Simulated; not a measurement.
Run report: Al₂Cl₄F₂, molecular dynamics (part 2 of 3)

Continued. System: Al₂Cl₄F₂, SMILES [Cl][Al-]1([Cl])[F+][Al-]([Cl])([Cl])[F+]1. Method: RKS BLYP-d3bjatm/def2-SVP. The geometry comes from this level: PBE0-D4/def2-TZVP.

Geometry of the input (Å):
```
Cl -0.8797  -2.3010  1.6674
Al 0.3632  -1.2791  0.3717
Cl 2.1165  -2.0494  -0.4034
F  0.5909  0.4320  0.9084
Al -0.3634  1.2791  -0.3715
Cl -2.1163  2.0513  0.4026
Cl 0.8807  2.2991  -1.6676
F  -0.5919  -0.4320  -0.9076
```

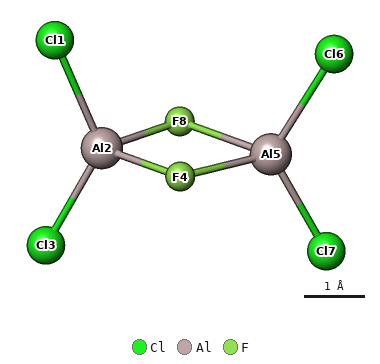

*The geometry at step 20 of the log (ball-and-stick view, seen at a tilt; atoms are numbered from 1 in the order of the input).*

**Trajectory as extended XYZ, continued**
```
8
Properties=species:S:1:pos:R:3:forces:R:3 step=7 time_fs=3.5 energy=-68707.18597 temperature=1544.9
Cl   -0.8882   -2.2747    1.6869   -0.1266  -0.1876   0.1767
Al    0.3782   -1.3042    0.3445   -0.9336  -0.4546   0.6492
Cl    2.1046   -2.0401   -0.4091    1.2863  -0.5895  -0.5497
F     0.6066    0.3910    0.8915    0.3745   0.6472   0.5230
Al   -0.3348    1.2923   -0.3689   -1.1023  -0.7104   0.4756
Cl   -2.0979    2.0808    0.4300   -0.0831  -0.0007   0.0506
Cl    0.8540    2.2952   -1.6624    0.8698   0.6601  -0.9068
F    -0.5999   -0.4969   -0.9219   -0.2850   0.6354  -0.4186
8
Properties=species:S:1:pos:R:3:forces:R:3 step=8 time_fs=4.0 energy=-68707.16012 temperature=1475.7
Cl   -0.8895   -2.2704    1.6894   -0.1028  -0.1827   0.1591
Al    0.3805   -1.3084    0.3409   -1.0850  -0.4379   0.7213
Cl    2.1030   -2.0391   -0.4100    1.4144  -0.6498  -0.6009
F     0.6093    0.3851    0.8888    0.3666   0.6971   0.5119
Al   -0.3311    1.2940   -0.3682   -1.2304  -0.8537   0.5770
Cl   -2.0956    2.0861    0.4337   -0.0279  -0.0319   0.0272
Cl    0.8506    2.2950   -1.6606    0.9455   0.7192  -0.9914
F    -0.5997   -0.5067   -0.9240   -0.2804   0.7397  -0.4043
8
Properties=species:S:1:pos:R:3:forces:R:3 step=9 time_fs=4.5 energy=-68707.13334 temperature=1420.2
Cl   -0.8908   -2.2662    1.6916   -0.0816  -0.1792   0.1434
Al    0.3827   -1.3126    0.3374   -1.2360  -0.4170   0.7875
Cl    2.1015   -2.0385   -0.4104    1.5420  -0.7094  -0.6520
F     0.6123    0.3792    0.8864    0.3551   0.7444   0.4968
Al   -0.3278    1.2955   -0.3669   -1.3394  -0.9804   0.6653
Cl   -2.0933    2.0913    0.4376    0.0214  -0.0610   0.0069
Cl    0.8475    2.2951   -1.6588    1.0099   0.7692  -1.0639
F    -0.5996   -0.5162   -0.9265   -0.2714   0.8335  -0.3841
8
Properties=species:S:1:pos:R:3:forces:R:3 step=10 time_fs=5.0 energy=-68707.10492 temperature=1452.4
Cl   -0.8924   -2.2623    1.6939   -0.0578  -0.1730   0.1247
Al    0.3849   -1.3165    0.3343   -1.3898  -0.4000   0.8525
Cl    2.1001   -2.0379   -0.4108    1.6685  -0.7685  -0.7029
F     0.6156    0.3733    0.8842    0.3415   0.7929   0.4814
Al   -0.3246    1.2968   -0.3655   -1.4388  -1.0978   0.7503
Cl   -2.0906    2.0967    0.4416    0.0651  -0.0882  -0.0104
Cl    0.8441    2.2955   -1.6570    1.0716   0.8171  -1.1339
F    -0.5998   -0.5253   -0.9289   -0.2605   0.9176  -0.3617
8
Properties=species:S:1:pos:R:3:forces:R:3 step=11 time_fs=5.5 energy=-68707.07392 temperature=1547.2
Cl   -0.8944   -2.2584    1.6964   -0.0291  -0.1639   0.1010
Al    0.3872   -1.3205    0.3311   -1.5428  -0.3926   0.9235
Cl    2.0989   -2.0375   -0.4112    1.7920  -0.8268  -0.7525
F     0.6194    0.3670    0.8817    0.3264   0.8509   0.4664
Al   -0.3215    1.2983   -0.3642   -1.5319  -1.2160   0.8428
Cl   -2.0877    2.1024    0.4457    0.1069  -0.1149  -0.0272
Cl    0.8412    2.2962   -1.6547    1.1339   0.8660  -1.2053
F    -0.5998   -0.5344   -0.9308   -0.2553   0.9974  -0.3487
8
Properties=species:S:1:pos:R:3:forces:R:3 step=12 time_fs=6.0 energy=-68707.04193 temperature=1558.8
Cl   -0.8965   -2.2541    1.6990    0.0002  -0.1548   0.0760
Al    0.3895   -1.3243    0.3278   -1.6897  -0.3896   0.9971
Cl    2.0981   -2.0373   -0.4114    1.9120  -0.8839  -0.8001
F     0.6234    0.3607    0.8791    0.3073   0.9132   0.4485
Al   -0.3188    1.3000   -0.3629   -1.6050  -1.3278   0.9286
Cl   -2.0846    2.1083    0.4499    0.1433  -0.1397  -0.0422
Cl    0.8391    2.2971   -1.6524    1.1870   0.9077  -1.2674
F    -0.5994   -0.5436   -0.9329   -0.2551   1.0750  -0.3404
8
Properties=species:S:1:pos:R:3:forces:R:3 step=13 time_fs=6.5 energy=-68707.00973 temperature=1558.4
Cl   -0.8987   -2.2494    1.7018    0.0332  -0.1423   0.0462
Al    0.3920   -1.3277    0.3245   -1.8366  -0.3925   1.0752
Cl    2.0977   -2.0373   -0.4112    2.0312  -0.9409  -0.8466
F     0.6279    0.3547    0.8765    0.2857   0.9730   0.4299
Al   -0.3165    1.3014   -0.3614   -1.6598  -1.4228   0.9988
Cl   -2.0814    2.1139    0.4544    0.1746  -0.1629  -0.0553
Cl    0.8373    2.2980   -1.6502    1.2284   0.9403  -1.3172
F    -0.5984   -0.5529   -0.9355   -0.2567   1.1481  -0.3310
8
Properties=species:S:1:pos:R:3:forces:R:3 step=14 time_fs=7.0 energy=-68706.97645 temperature=1556.2
Cl   -0.9011   -2.2447    1.7044    0.0689  -0.1273   0.0139
Al    0.3945   -1.3308    0.3211   -1.9770  -0.3985   1.1579
Cl    2.0975   -2.0372   -0.4110    2.1463  -0.9960  -0.8903
F     0.6329    0.3493    0.8739    0.2616   1.0266   0.4096
Al   -0.3141    1.3029   -0.3598   -1.7042  -1.5129   1.0646
Cl   -2.0778    2.1193    0.4588    0.1989  -0.1832  -0.0655
Cl    0.8357    2.2990   -1.6481    1.2673   0.9713  -1.3654
F    -0.5970   -0.5623   -0.9383   -0.2619   1.2199  -0.3248
8
Properties=species:S:1:pos:R:3:forces:R:3 step=15 time_fs=7.5 energy=-68706.94251 temperature=1504.9
Cl   -0.9038   -2.2400    1.7066    0.1011  -0.1147  -0.0144
Al    0.3967   -1.3337    0.3177   -2.0984  -0.4031   1.2390
Cl    2.0977   -2.0369   -0.4108    2.2516  -1.0464  -0.9289
F     0.6381    0.3445    0.8716    0.2332   1.0735   0.3834
Al   -0.3116    1.3047   -0.3583   -1.7418  -1.6020   1.1335
Cl   -2.0739    2.1246    0.4631    0.2184  -0.2013  -0.0740
Cl    0.8343    2.3002   -1.6462    1.3066   1.0026  -1.4147
F    -0.5954   -0.5718   -0.9409   -0.2707   1.2915  -0.3238
8
Properties=species:S:1:pos:R:3:forces:R:3 step=16 time_fs=8.0 energy=-68706.90879 temperature=1367.4
Cl   -0.9067   -2.2354    1.7084    0.1303  -0.1048  -0.0394
Al    0.3985   -1.3366    0.3144   -2.2090  -0.4040   1.3173
Cl    2.0980   -2.0363   -0.4104    2.3503  -1.0933  -0.9646
F     0.6431    0.3400    0.8695    0.2037   1.1160   0.3544
Al   -0.3092    1.3066   -0.3570   -1.7776  -1.6831   1.2048
Cl   -2.0700    2.1300    0.4675    0.2395  -0.2196  -0.0839
Cl    0.8332    2.3012   -1.6446    1.3431   1.0315  -1.4614
F    -0.5942   -0.5811   -0.9433   -0.2803   1.3572  -0.3273
8
Properties=species:S:1:pos:R:3:forces:R:3 step=17 time_fs=8.5 energy=-68706.87598 temperature=1298.0
Cl   -0.9099   -2.2309    1.7097    0.1566  -0.0976  -0.0602
Al    0.4002   -1.3396    0.3114   -2.3164  -0.3945   1.3905
Cl    2.0984   -2.0355   -0.4098    2.4469  -1.1385  -0.9993
F     0.6478    0.3358    0.8674    0.1760   1.1514   0.3270
Al   -0.3069    1.3083   -0.3559   -1.8092  -1.7550   1.2721
Cl   -2.0663    2.1353    0.4719    0.2602  -0.2367  -0.0940
Cl    0.8322    2.3018   -1.6436    1.3747   1.0565  -1.5033
F    -0.5934   -0.5898   -0.9451   -0.2887   1.4144  -0.3329
8
Properties=species:S:1:pos:R:3:forces:R:3 step=18 time_fs=9.0 energy=-68706.84554 temperature=1331.0
Cl   -0.9133   -2.2261    1.7108    0.1804  -0.0929  -0.0776
Al    0.4020   -1.3427    0.3088   -2.4216  -0.3774   1.4600
Cl    2.0990   -2.0347   -0.4090    2.5430  -1.1835  -1.0339
F     0.6528    0.3319    0.8656    0.1469   1.1829   0.2979
Al   -0.3049    1.3098   -0.3545   -1.8198  -1.8125   1.3228
Cl   -2.0623    2.1402    0.4764    0.2752  -0.2513  -0.1015
Cl    0.8312    2.3029   -1.6431    1.3918   1.0693  -1.5291
F    -0.5926   -0.5982   -0.9466   -0.2960   1.4653  -0.3386
8
Properties=species:S:1:pos:R:3:forces:R:3 step=19 time_fs=9.5 energy=-68706.81748 temperature=1271.4
Cl   -0.9171   -2.2212    1.7117    0.2023  -0.0897  -0.0926
Al    0.4038   -1.3458    0.3065   -2.5093  -0.3667   1.5228
Cl    2.1000   -2.0342   -0.4082    2.6252  -1.2230  -1.0627
F     0.6584    0.3278    0.8639    0.1152   1.2161   0.2666
Al   -0.3031    1.3107   -0.3532   -1.8167  -1.8608   1.3652
Cl   -2.0583    2.1444    0.4811    0.2877  -0.2646  -0.1079
Cl    0.8303    2.3042   -1.6427    1.4001   1.0749  -1.5451
F    -0.5918   -0.6065   -0.9478   -0.3044   1.5137  -0.3463
8
Properties=species:S:1:pos:R:3:forces:R:3 step=20 time_fs=10.0 energy=-68706.79163 temperature=1157.6
Cl   -0.9209   -2.2167    1.7123    0.2221  -0.0875  -0.1045
Al    0.4054   -1.3490    0.3047   -2.5816  -0.3598   1.5704
Cl    2.1013   -2.0341   -0.4074    2.6901  -1.2548  -1.0842
F     0.6637    0.3238    0.8621    0.0867   1.2472   0.2400
Al   -0.3013    1.3115   -0.3519   -1.8141  -1.9045   1.4032
Cl   -2.0544    2.1480    0.4858    0.2992  -0.2769  -0.1139
Cl    0.8294    2.3055   -1.6422    1.4072   1.0800  -1.5598
F    -0.5911   -0.6148   -0.9490   -0.3095   1.5563  -0.3511
8
Properties=species:S:1:pos:R:3:forces:R:3 step=21 time_fs=10.5 energy=-68706.76872 temperature=1108.2
Cl   -0.9247   -2.2127    1.7127    0.2413  -0.0854  -0.1158
Al    0.4070   -1.3521    0.3030   -2.6452  -0.3479   1.6116
Cl    2.1029   -2.0339   -0.4068    2.7448  -1.2817  -1.1018
F     0.6689    0.3202    0.8606    0.0581   1.2694   0.2127
Al   -0.2995    1.3122   -0.3507   -1.8089  -1.9400   1.4370
Cl   -2.0504    2.1518    0.4905    0.3104  -0.2892  -0.1199
Cl    0.8285    2.3067   -1.6420    1.4111   1.0825  -1.5708
F    -0.5905   -0.6223   -0.9502   -0.3116   1.5923  -0.3530
8
Properties=species:S:1:pos:R:3:forces:R:3 step=22 time_fs=11.0 energy=-68706.74869 temperature=1038.4
Cl   -0.9284   -2.2090    1.7125    0.2581  -0.0843  -0.1252
Al    0.4084   -1.3550    0.3014   -2.6872  -0.3421   1.6513
Cl    2.1049   -2.0333   -0.4063    2.7854  -1.3022  -1.1142
F     0.6744    0.3168    0.8594    0.0284   1.2876   0.1849
Al   -0.2977    1.3124   -0.3494   -1.8060  -1.9634   1.4709
Cl   -2.0466    2.1557    0.4954    0.3269  -0.3044  -0.1284
Cl    0.8273    2.3081   -1.6419    1.4121   1.0829  -1.5789
F    -0.5897   -0.6291   -0.9509   -0.3178   1.6259  -0.3605
8
Properties=species:S:1:pos:R:3:forces:R:3 step=23 time_fs=11.5 energy=-68706.73154 temperature=966.2
Cl   -0.9319   -2.2055    1.7119    0.2720  -0.0839  -0.1322
Al    0.4094   -1.3574    0.2995   -2.7106  -0.3485   1.6903
Cl    2.1069   -2.0326   -0.4061    2.8157  -1.3186  -1.1228
F     0.6799    0.3137    0.8580    0.0000   1.3078   0.1606
Al   -0.2963    1.3125   -0.3480   -1.7911  -1.9729   1.4910
Cl   -2.0429    2.1596    0.5004    0.3404  -0.3185  -0.1355
Cl    0.8261    2.3100   -1.6420    1.4033   1.0749  -1.5757
F    -0.5891   -0.6352   -0.9514   -0.3299   1.6597  -0.3757
8
Properties=species:S:1:pos:R:3:forces:R:3 step=24 time_fs=12.0 energy=-68706.71842 temperature=943.7
Cl   -0.9352   -2.2020    1.7111    0.2838  -0.0841  -0.1373
Al    0.4102   -1.3594    0.2976   -2.7163  -0.3621   1.7228
Cl    2.1089   -2.0320   -0.4060    2.8318  -1.3292  -1.1257
F     0.6852    0.3108    0.8567   -0.0286   1.3276   0.1379
Al   -0.2954    1.3126   -0.3464   -1.7536  -1.9708   1.4889
Cl   -2.0391    2.1636    0.5048    0.3450  -0.3291  -0.1379
Cl    0.8250    2.3123   -1.6422    1.3814   1.0550  -1.5568
F    -0.5887   -0.6409   -0.9520   -0.3436   1.6927  -0.3920
8
Properties=species:S:1:pos:R:3:forces:R:3 step=25 time_fs=12.5 energy=-68706.70898 temperature=943.2
Cl   -0.9383   -2.1987    1.7103    0.2916  -0.0859  -0.1382
Al    0.4108   -1.3616    0.2960   -2.7035  -0.3740   1.7412
Cl    2.1113   -2.0319   -0.4059    2.8316  -1.3331  -1.1217
F     0.6906    0.3081    0.8552   -0.0558   1.3405   0.1189
Al   -0.2944    1.3128   -0.3442   -1.7081  -1.9618   1.4729
Cl   -2.0351    2.1679    0.5090    0.3453  -0.3379  -0.1373
Cl    0.8241    2.3148   -1.6422    1.3542   1.0304  -1.5317
F    -0.5881   -0.6464   -0.9526   -0.3554   1.7218  -0.4041
8
Properties=species:S:1:pos:R:3:forces:R:3 step=26 time_fs=13.0 energy=-68706.70230 temperature=863.3
Cl   -0.9411   -2.1954    1.7097    0.2968  -0.0883  -0.1375
Al    0.4110   -1.3640    0.2945   -2.6811  -0.3795   1.7536
Cl    2.1135   -2.0319   -0.4059    2.8251  -1.3346  -1.1151
F     0.6961    0.3059    0.8533   -0.0793   1.3425   0.1071
Al   -0.2933    1.3128   -0.3414   -1.6633  -1.9436   1.4467
Cl   -2.0313    2.1721    0.5133    0.3457  -0.3466  -0.1362
Cl    0.8234    2.3171   -1.6420    1.3245   1.0046  -1.5041
F    -0.5873   -0.6512   -0.9532   -0.3684   1.7456  -0.4145
8
Properties=species:S:1:pos:R:3:forces:R:3 step=27 time_fs=13.5 energy=-68706.69806 temperature=867.3
Cl   -0.9439   -2.1923    1.7093    0.2998  -0.0919  -0.1353
Al    0.4109   -1.3667    0.2931   -2.6478  -0.3803   1.7625
Cl    2.1157   -2.0320   -0.4059    2.8110  -1.3331  -1.1056
F     0.7012    0.3037    0.8514   -0.1023   1.3394   0.0973
Al   -0.2926    1.3128   -0.3384   -1.6081  -1.9256   1.4132
Cl   -2.0273    2.1761    0.5173    0.3380  -0.3518  -0.1311
Cl    0.8227    2.3194   -1.6414    1.2933   0.9773  -1.4742
F    -0.5864   -0.6556   -0.9537   -0.3840   1.7659  -0.4268
8
Properties=species:S:1:pos:R:3:forces:R:3 step=28 time_fs=14.0 energy=-68706.69591 temperature=844.0
Cl   -0.9467   -2.1890    1.7089    0.2984  -0.0983  -0.1292
Al    0.4105   -1.3696    0.2920   -2.6003  -0.3801   1.7595
Cl    2.1182   -2.0322   -0.4057    2.7853  -1.3268  -1.0911
F     0.7057    0.3014    0.8496   -0.1252   1.3367   0.0885
Al   -0.2926    1.3127   -0.3354   -1.5403  -1.9123   1.3738
Cl   -2.0231    2.1801    0.5210    0.3189  -0.3522  -0.1205
Cl    0.8217    2.3216   -1.6405    1.2626   0.9500  -1.4443
F    -0.5855   -0.6600   -0.9543   -0.3995   1.7830  -0.4367
8
Properties=species:S:1:pos:R:3:forces:R:3 step=29 time_fs=14.5 energy=-68706.69659 temperature=856.8
Cl   -0.9493   -2.1859    1.7085    0.2926  -0.1062  -0.1190
Al    0.4101   -1.3725    0.2914   -2.5477  -0.3820   1.7360
Cl    2.1209   -2.0322   -0.4054    2.7521  -1.3177  -1.0731
F     0.7100    0.2989    0.8473   -0.1457   1.3370   0.0869
Al   -0.2929    1.3121   -0.3322   -1.4629  -1.8882   1.3149
Cl   -2.0191    2.1841    0.5247    0.2984  -0.3523  -0.1088
Cl    0.8207    2.3239   -1.6397    1.2222   0.9145  -1.4024
F    -0.5844   -0.6644   -0.9558   -0.4091   1.7949  -0.4344
8
Properties=species:S:1:pos:R:3:forces:R:3 step=30 time_fs=15.0 energy=-68706.69995 temperature=940.2
Cl   -0.9519   -2.1828    1.7080    0.2857  -0.1143  -0.1069
Al    0.4099   -1.3755    0.2913   -2.4946  -0.3764   1.6963
Cl    2.1238   -2.0322   -0.4054    2.7124  -1.3063  -1.0530
F     0.7147    0.2968    0.8447   -0.1676   1.3323   0.0861
Al   -0.2934    1.3112   -0.3291   -1.3808  -1.8532   1.2437
Cl   -2.0153    2.1881    0.5286    0.2823  -0.3549  -0.0992
Cl    0.8199    2.3268   -1.6391    1.1722   0.8708  -1.3492
F    -0.5833   -0.6688   -0.9577   -0.4095   1.8020  -0.4179
8
Properties=species:S:1:pos:R:3:forces:R:3 step=31 time_fs=15.5 energy=-68706.70520 temperature=924.6
Cl   -0.9546   -2.1797    1.7077    0.2800  -0.1213  -0.0965
Al    0.4098   -1.3789    0.2913   -2.4392  -0.3579   1.6541
Cl    2.1270   -2.0322   -0.4057    2.6674  -1.2929  -1.0309
F     0.7197    0.2950    0.8423   -0.1952   1.3157   0.0782
Al   -0.2942    1.3101   -0.3262   -1.2924  -1.8150   1.1706
Cl   -2.0117    2.1921    0.5324    0.2668  -0.3582  -0.0904
Cl    0.8194    2.3300   -1.6385    1.1181   0.8236  -1.2913
F    -0.5820   -0.6732   -0.9599   -0.4055   1.8061  -0.3937
8
Properties=species:S:1:pos:R:3:forces:R:3 step=32 time_fs=16.0 energy=-68706.71197 temperature=976.5
Cl   -0.9573   -2.1764    1.7078    0.2747  -0.1279  -0.0876
Al    0.4096   -1.3826    0.2911   -2.3816  -0.3332   1.6125
Cl    2.1303   -2.0325   -0.4060    2.6201  -1.2791  -1.0083
F     0.7250    0.2933    0.8398   -0.2252   1.2941   0.0685
Al   -0.2952    1.3088   -0.3232   -1.1944  -1.7704   1.0890
Cl   -2.0082    2.1961    0.5363    0.2505  -0.3612  -0.0811
Cl    0.8188    2.3330   -1.6382    1.0571   0.7702  -1.2254
F    -0.5806   -0.6772   -0.9623   -0.4012   1.8076  -0.3675
```

Timing: the run behind this (8 atoms in its input) needed 79 s on 4 threads of Intel Xeon Platinum 8259CL. Launch command: `dft run in.yaml --threads 4 --pin off --events-out ev --progress --plain --max-ram 11315MiB`. The host was shared with other jobs. The program was a development build.
